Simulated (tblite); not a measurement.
Run report: C$_{6}$H$_{9}$NOSi, geometry relaxation (part 1 of 4)

- system: C$_{6}$H$_{9}$NOSi
- method: GFN2-xTB geometry optimisation, gas phase (tblite 0.8.0)

It belongs to a series of runs on one base structure; here: C replaced by Si.

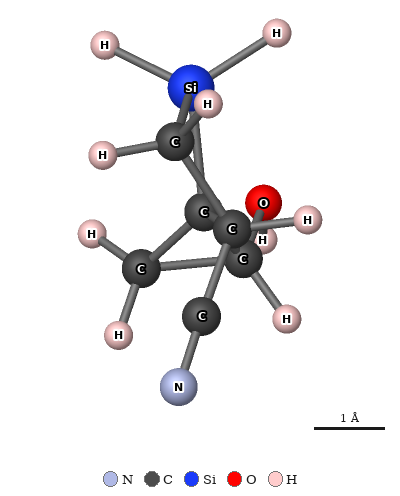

Figure 1. The input geometry (ball-and-stick view, seen at an oblique angle). Bond lengths as drawn: C–C 1.46 to 1.60 Å, C–H 1.08 to 1.10 Å, C–N 1.16 Å, C–O 1.43 Å, C–Si 1.81 to 1.89 Å, H–O 0.97 Å and H–Si 1.47 to 1.48 Å.

Key numbers

```tsv
quantity	value
outcome	converged
total energy	−709.2628 eV
hardware	1 CPU thread, shared host
wall time	1.1 s
peak memory	0.18 GiB
```

Input file
```
{"job": {"kind": "relax", "xc": "GFN2-xTB", "basis": "xTB"}, "charge": 0, "multiplicity": 1}
N     -1.561000    -2.712800    -1.349600
C     -1.367100    -1.820100    -0.637100
C     -1.087200    -0.723600     0.282900
C     -1.944300     0.587600    -0.021700
Si    -0.467800     1.614900     0.563100
C      0.211300     0.013000     0.057100
C      1.209700    -0.153300    -1.051100
C      1.579700    -0.505100     0.376400
O      2.501200     0.383000     1.003100
H     -1.193000    -1.053900     1.331200
H     -2.199600     0.746100    -1.067400
H     -2.849700     0.683900     0.596300
H     -0.187100     2.769700    -0.326000
H     -0.501700     1.871500     2.014000
H      1.677200     0.725600    -1.485100
H      1.089800    -0.973800    -1.737900
H      1.665100    -1.562900     0.614800
H      3.415600     0.116500     0.825400
```

The first line tells a small driver script what to run in tblite; the rest is the geometry in Å.

Run as:
```bash
OMP_NUM_THREADS=1 python <driver script> task.json out
```

Log
```
step      E/eV     max force
  0    -708.79115    2.600
  1    -708.94016    3.960
  2    -708.93199    4.352
  3    -709.06896    0.679
  4    -709.09808    0.490
  5    -709.12690    0.794
  6    -709.14303    0.457
  7    -709.15498    0.234
  8    -709.16302    0.277
  9    -709.16853    0.218
 10    -709.17254    0.163
 11    -709.17618    0.164
 12    -709.18002    0.211
 13    -709.18375    0.199
 14    -709.18668    0.138
 15    -709.18875    0.133
 16    -709.19047    0.151
 17    -709.19216    0.158
 18    -709.19395    0.131
 19    -709.19581    0.125
 20    -709.19779    0.160
 21    -709.20011    0.189
 22    -709.20291    0.180
 23    -709.20606    0.133
 24    -709.20913    0.152
 25    -709.21190    0.154
 26    -709.21442    0.145
 27    -709.21677    0.108
 28    -709.21891    0.095
 29    -709.22075    0.098
 30    -709.22243    0.104
 31    -709.22408    0.107
 32    -709.22554    0.088
 33    -709.22659    0.065
 34    -709.22733    0.066
 35    -709.22808    0.064
 36    -709.22905    0.087
 37    -709.23012    0.079
 38    -709.23112    0.087
 39    -709.23201    0.088
 40    -709.23297    0.081
 41    -709.23406    0.099
 42    -709.23517    0.101
 43    -709.23627    0.135
 44    -709.23754    0.155
 45    -709.23943    0.135
 46    -709.24283    0.174
 47    -709.24547    0.134
 48    -709.24742    0.112
 49    -709.24880    0.088
 50    -709.24998    0.075
 51    -709.25088    0.207
 52    -709.25180    0.116
 53    -709.25279    0.083
 54    -709.25368    0.092
 55    -709.25467    0.148
 56    -709.25577    0.141
 57    -709.25678    0.136
 58    -709.25760    0.073
 59    -709.25821    0.063
 60    -709.25855    0.046
 61    -709.25888    0.102
 62    -709.25916    0.067
 63    -709.25951    0.047
 64    -709.25985    0.065
 65    -709.26032    0.088
 66    -709.26076    0.102
 67    -709.26121    0.061
 68    -709.26153    0.036
 69    -709.26177    0.029
 70    -709.26196    0.032
 71    -709.26212    0.030
 72    -709.26225    0.028
 73    -709.26235    0.021
 74    -709.26243    0.025
 75    -709.26250    0.018
 76    -709.26256    0.018
 77    -709.26261    0.014
 78    -709.26265    0.013
 79    -709.26267    0.011
 80    -709.26269    0.010
 81    -709.26271    0.014
 82    -709.26273    0.011
 83    -709.26275    0.008
```

Trajectory as extended XYZ (Å, eV, eV/Å), 45 of the 84 frames kept, from step=0 to step=83
```
18
Properties=species:S:1:pos:R:3:forces:R:3 step=0 energy=-708.79115
N    -1.5610   -2.7128   -1.3496    0.2810   1.4370   1.0010
C    -1.3671   -1.8201   -0.6371   -0.0510  -0.8380  -0.2600
C    -1.0872   -0.7236    0.2829   -1.1150   0.1430  -1.4850
C    -1.9443    0.5876   -0.0217   -0.7090  -0.5600   1.1720
Si   -0.4678    1.6149    0.5631   -0.4190   2.5570   0.2190
C     0.2113    0.0130    0.0571    2.1200  -1.0720   0.3740
C     1.2097   -0.1533   -1.0511    0.1090  -0.5740   0.1530
C     1.5797   -0.5051    0.3764    0.6030   0.5150  -0.5940
O     2.5012    0.3830    1.0031   -0.5960  -0.6200   0.1010
H    -1.1930   -1.0539    1.3312   -0.0430   0.0900  -0.4820
H    -2.1996    0.7461   -1.0674    0.0350  -0.4170   0.1150
H    -2.8497    0.6839    0.5963    0.0900  -0.2990  -0.4390
H    -0.1871    2.7697   -0.3260    0.0400  -0.2390   0.3810
H    -0.5017    1.8715    2.0140    0.0920   0.0090  -0.2900
H     1.6772    0.7256   -1.4851   -0.2360  -0.1140   0.1650
H     1.0898   -0.9738   -1.7379   -0.0880  -0.0950  -0.1770
H     1.6651   -1.5629    0.6148    0.2380   0.1200   0.1430
H     3.4156    0.1165    0.8254   -0.3540  -0.0440  -0.0970
18
Properties=species:S:1:pos:R:3:forces:R:3 step=2 energy=-708.93199
N    -1.5600   -2.7042   -1.3477    0.6490   2.7250   2.2170
C    -1.3604   -1.8064   -0.6133   -0.8310  -3.2570  -2.7650
C    -1.1190   -0.7172    0.2375    0.7010   0.9840   1.0700
C    -1.9611    0.5710    0.0115    0.5910   0.3460  -0.5290
Si   -0.4816    1.6858    0.5670   -0.2080  -1.1320  -0.1730
C     0.2627   -0.0096    0.0752   -1.3700   1.1590   0.4400
C     1.2174   -0.1714   -1.0524    0.3700  -0.0080  -0.3340
C     1.6061   -0.4970    0.3594    0.5780  -0.9070  -0.0060
O     2.4834    0.3631    1.0085    0.1940  -0.0030   0.3690
H    -1.1947   -1.0501    1.3097   -0.0750   0.1670  -0.7950
H    -2.1979    0.7308   -1.0593    0.0640  -0.3100   0.5830
H    -2.8521    0.6726    0.5845   -0.7440  -0.3070   0.2720
H    -0.1847    2.7657   -0.3151    0.1990   0.6240  -0.2670
H    -0.4983    1.8730    2.0056    0.0740   0.1830   0.1160
H     1.6682    0.7205   -1.4791   -0.1800  -0.1390   0.0400
H     1.0868   -0.9781   -1.7449   -0.0680  -0.2420  -0.2380
H     1.6746   -1.5572    0.6194    0.3340   0.0930   0.0470
H     3.4019    0.1152    0.8220   -0.2780   0.0230  -0.0480
18
Properties=species:S:1:pos:R:3:forces:R:3 step=4 energy=-709.09808
N    -1.5564   -2.6917   -1.3379   -0.0160  -0.1430  -0.1220
C    -1.3648   -1.8181   -0.6254    0.0850   0.4420   0.1930
C    -1.1085   -0.7040    0.2472    0.2070   0.1290  -0.1310
C    -1.9551    0.5770    0.0075   -0.1300   0.0930   0.1870
Si   -0.4864    1.6709    0.5626   -0.0650   0.0630  -0.0610
C     0.2497    0.0090    0.0834    0.1280   0.0790  -0.0190
C     1.2226   -0.1746   -1.0527   -0.0250  -0.1100  -0.0580
C     1.6133   -0.5087    0.3541    0.0070  -0.0740   0.0320
O     2.4845    0.3600    1.0173   -0.0820  -0.1660   0.1940
H    -1.1971   -1.0466    1.2914   -0.0890   0.0380  -0.2480
H    -2.1965    0.7221   -1.0472   -0.0100  -0.2220   0.1300
H    -2.8658    0.6637    0.5871   -0.2180  -0.2930  -0.0350
H    -0.1804    2.7781   -0.3185    0.0930   0.2490   0.0100
H    -0.4962    1.8776    2.0069    0.0580   0.1440  -0.0320
H     1.6641    0.7180   -1.4785   -0.0900  -0.0800   0.0040
H     1.0845   -0.9841   -1.7511   -0.0790  -0.0550  -0.0660
H     1.6837   -1.5579    0.6218    0.2600  -0.1060   0.0710
H     3.3961    0.1156    0.8204   -0.0340   0.0120  -0.0510
18
Properties=species:S:1:pos:R:3:forces:R:3 step=6 energy=-709.14303
N    -1.5530   -2.6818   -1.3315   -0.0420  -0.1660  -0.1210
C    -1.3623   -1.8032   -0.6252    0.1480   0.4320   0.0220
C    -1.0959   -0.6847    0.2364    0.0150  -0.0590  -0.0750
C    -1.9628    0.5828    0.0235   -0.0820  -0.0370   0.0640
Si   -0.4962    1.6825    0.5568    0.1190   0.1800  -0.0210
C     0.2622    0.0202    0.0893   -0.0500  -0.0860  -0.2170
C     1.2257   -0.1873   -1.0539   -0.0480   0.0150  -0.1020
C     1.6218   -0.5191    0.3485   -0.1250  -0.0290   0.2780
O     2.4777    0.3423    1.0371    0.0100  -0.1030   0.0500
H    -1.2048   -1.0414    1.2602   -0.0130  -0.0650   0.2170
H    -2.1965    0.6986   -1.0295   -0.0960  -0.0240  -0.1140
H    -2.8906    0.6350    0.5847   -0.0500  -0.2240   0.0090
H    -0.1708    2.8021   -0.3172    0.0210   0.0860   0.0910
H    -0.4901    1.8912    2.0033    0.0430   0.1370  -0.0690
H     1.6541    0.7102   -1.4774    0.0280  -0.0540  -0.0740
H     1.0766   -0.9932   -1.7614   -0.0710   0.0500   0.0900
H     1.7092   -1.5650    0.6290    0.0980  -0.0990  -0.0120
H     3.3867    0.1170    0.8155    0.0940   0.0480  -0.0160
18
Properties=species:S:1:pos:R:3:forces:R:3 step=8 energy=-709.16302
N    -1.5513   -2.6758   -1.3271    0.0300   0.1710   0.0750
C    -1.3550   -1.7827   -0.6353    0.0200  -0.1220  -0.2480
C    -1.0884   -0.6765    0.2320   -0.1590  -0.0200   0.1190
C    -1.9701    0.5847    0.0325    0.0190  -0.0650  -0.0860
Si   -0.4947    1.6943    0.5518    0.0290   0.0050  -0.0340
C     0.2646    0.0239    0.0802   -0.1150   0.0260   0.0400
C     1.2253   -0.1928   -1.0557    0.0620   0.0080   0.0600
C     1.6165   -0.5263    0.3584   -0.0160  -0.0140   0.0150
O     2.4767    0.3275    1.0514    0.0230  -0.0350   0.0150
H    -1.2089   -1.0424    1.2554    0.0750  -0.0460   0.1250
H    -2.2026    0.6852   -1.0256   -0.0920   0.0550  -0.0380
H    -2.9069    0.6057    0.5847    0.0640  -0.1310   0.0180
H    -0.1642    2.8215   -0.3116    0.0040   0.0500   0.0730
H    -0.4840    1.9075    1.9975    0.0450   0.1230  -0.0650
H     1.6514    0.7032   -1.4822    0.0830  -0.0420  -0.0790
H     1.0679   -0.9964   -1.7621   -0.0450   0.0020   0.0800
H     1.7282   -1.5753    0.6319   -0.0630  -0.0020  -0.0530
H     3.3868    0.1210    0.8120    0.0370   0.0360  -0.0160
18
Properties=species:S:1:pos:R:3:forces:R:3 step=9 energy=-709.16853
N    -1.5509   -2.6733   -1.3266    0.0350   0.1510   0.0150
C    -1.3514   -1.7759   -0.6421   -0.0190  -0.1610  -0.1460
C    -1.0900   -0.6760    0.2338   -0.1080  -0.0030   0.0910
C    -1.9720    0.5836    0.0326    0.0210  -0.0380  -0.0790
Si   -0.4927    1.6974    0.5496   -0.0490  -0.0530  -0.0330
C     0.2621    0.0247    0.0771   -0.0430   0.0340   0.1390
C     1.2260   -0.1936   -1.0548    0.0540   0.0000   0.0880
C     1.6130   -0.5281    0.3629    0.0380   0.0040  -0.0810
O     2.4774    0.3228    1.0553    0.0140  -0.0180   0.0170
H    -1.2080   -1.0442    1.2592    0.0760  -0.0290   0.0320
H    -2.2070    0.6835   -1.0266   -0.0730   0.0500   0.0090
H    -2.9092    0.5943    0.5853    0.0760  -0.0830   0.0130
H    -0.1625    2.8279   -0.3080    0.0060   0.0540   0.0510
H    -0.4812    1.9153    1.9942    0.0440   0.1140  -0.0550
H     1.6532    0.7003   -1.4859    0.0790  -0.0500  -0.0510
H     1.0643   -0.9967   -1.7596   -0.0300  -0.0250   0.0630
H     1.7315   -1.5787    0.6312   -0.1080   0.0300  -0.0520
H     3.3886    0.1232    0.8108   -0.0120   0.0240  -0.0210
18
Properties=species:S:1:pos:R:3:forces:R:3 step=11 energy=-709.17618
N    -1.5495   -2.6679   -1.3311    0.0140  -0.0180  -0.1620
C    -1.3469   -1.7695   -0.6520   -0.0300  -0.0110   0.1360
C    -1.0959   -0.6770    0.2385    0.1050  -0.0200  -0.0420
C    -1.9741    0.5801    0.0296   -0.0070   0.0010   0.0060
Si   -0.4932    1.6995    0.5452   -0.1030  -0.0350  -0.0180
C     0.2583    0.0259    0.0802    0.0890  -0.0010   0.1090
C     1.2283   -0.1941   -1.0500   -0.0410   0.0060   0.0190
C     1.6108   -0.5295    0.3656    0.0610   0.0240  -0.0510
O     2.4788    0.3158    1.0610   -0.0050  -0.0010   0.0220
H    -1.2030   -1.0486    1.2663    0.0240  -0.0090  -0.0780
H    -2.2169    0.6843   -1.0281   -0.0410   0.0110   0.0310
H    -2.9075    0.5757    0.5868    0.0300  -0.0010   0.0230
H    -0.1602    2.8385   -0.3003   -0.0030   0.0310   0.0250
H    -0.4752    1.9319    1.9867    0.0290   0.0960  -0.0340
H     1.6601    0.6933   -1.4930    0.0420  -0.0580   0.0120
H     1.0581   -0.9982   -1.7521   -0.0100  -0.0400   0.0570
H     1.7289   -1.5814    0.6273   -0.1170   0.0180  -0.0260
H     3.3903    0.1273    0.8079   -0.0380   0.0060  -0.0310
18
Properties=species:S:1:pos:R:3:forces:R:3 step=13 energy=-709.18375
N    -1.5459   -2.6585   -1.3449    0.0020  -0.0500  -0.1740
C    -1.3448   -1.7678   -0.6559    0.0130   0.0440   0.1640
C    -1.0946   -0.6783    0.2400    0.1700  -0.0340  -0.0970
C    -1.9765    0.5756    0.0275   -0.0080  -0.0300   0.0650
Si   -0.5015    1.7013    0.5392   -0.0130   0.0480   0.0170
C     0.2607    0.0281    0.0916    0.0670   0.0140  -0.0840
C     1.2284   -0.1948   -1.0444   -0.0700   0.0110  -0.0530
C     1.6141   -0.5301    0.3653   -0.0220   0.0110   0.0850
O     2.4797    0.3074    1.0693    0.0180   0.0030   0.0080
H    -1.1961   -1.0536    1.2666   -0.0270  -0.0010  -0.0730
H    -2.2306    0.6849   -1.0266   -0.0100  -0.0300   0.0160
H    -2.9047    0.5551    0.5905   -0.0210   0.0620   0.0500
H    -0.1579    2.8524   -0.2898   -0.0310  -0.0290   0.0050
H    -0.4665    1.9577    1.9758   -0.0050   0.0660  -0.0080
H     1.6701    0.6812   -1.4995    0.0020  -0.0160   0.0410
H     1.0503   -1.0033   -1.7398   -0.0090  -0.0380   0.0490
H     1.7179   -1.5831    0.6215   -0.0620  -0.0370   0.0190
H     3.3891    0.1322    0.8021    0.0070   0.0060  -0.0280
18
Properties=species:S:1:pos:R:3:forces:R:3 step=15 energy=-709.18875
N    -1.5422   -2.6494   -1.3609    0.0100   0.0580  -0.0310
C    -1.3434   -1.7703   -0.6542    0.0560  -0.0460  -0.0610
C    -1.0850   -0.6800    0.2368   -0.0100  -0.0060  -0.0170
C    -1.9780    0.5705    0.0294    0.0110  -0.0360   0.0360
Si   -0.5083    1.7046    0.5360    0.0460   0.0340   0.0290
C     0.2653    0.0322    0.0953   -0.0450   0.0500  -0.1150
C     1.2259   -0.1953   -1.0423    0.0370  -0.0220  -0.0100
C     1.6154   -0.5304    0.3684   -0.0630  -0.0080   0.0570
O     2.4815    0.3015    1.0760    0.0250  -0.0130  -0.0100
H    -1.1925   -1.0568    1.2610   -0.0040   0.0000  -0.0150
H    -2.2405    0.6829   -1.0233    0.0110  -0.0470   0.0340
H    -2.9042    0.5446    0.5964    0.0000   0.0570   0.0530
H    -0.1583    2.8607   -0.2827   -0.0430  -0.0380  -0.0310
H    -0.4608    1.9798    1.9680   -0.0250   0.0400   0.0180
H     1.6770    0.6721   -1.5016   -0.0060   0.0230   0.0190
H     1.0442   -1.0099   -1.7289   -0.0130  -0.0330   0.0180
H     1.7066   -1.5863    0.6190   -0.0240  -0.0210   0.0490
H     3.3884    0.1359    0.7961    0.0360   0.0070  -0.0240
18
Properties=species:S:1:pos:R:3:forces:R:3 step=17 energy=-709.19216
N    -1.5395   -2.6419   -1.3750    0.0180   0.0590   0.0150
C    -1.3383   -1.7735   -0.6555    0.0490  -0.0200  -0.1490
C    -1.0791   -0.6819    0.2333   -0.1050   0.0180   0.0380
C    -1.9782    0.5656    0.0332    0.0020   0.0270   0.0100
Si   -0.5096    1.7078    0.5363    0.0010  -0.0250   0.0100
C     0.2655    0.0377    0.0895   -0.0470   0.0030   0.0130
C     1.2267   -0.1971   -1.0417    0.0830  -0.0420   0.0310
C     1.6114   -0.5306    0.3740   -0.0070  -0.0050  -0.0420
O     2.4844    0.2975    1.0788    0.0030  -0.0270  -0.0130
H    -1.1906   -1.0588    1.2565    0.0370  -0.0090   0.0160
H    -2.2454    0.6784   -1.0187    0.0130  -0.0380   0.0450
H    -2.9033    0.5436    0.6040    0.0310   0.0230   0.0400
H    -0.1619    2.8625   -0.2815   -0.0350  -0.0050  -0.0660
H    -0.4594    1.9957    1.9651   -0.0250   0.0200   0.0310
H     1.6809    0.6684   -1.5010    0.0050   0.0070   0.0000
H     1.0400   -1.0163   -1.7210    0.0050  -0.0180  -0.0140
H     1.6972   -1.5893    0.6214   -0.0270   0.0380   0.0610
H     3.3905    0.1384    0.7906   -0.0010  -0.0070  -0.0280
```

Hardware used: one thread of Arm Neoverse N1. The machine was shared with other jobs.
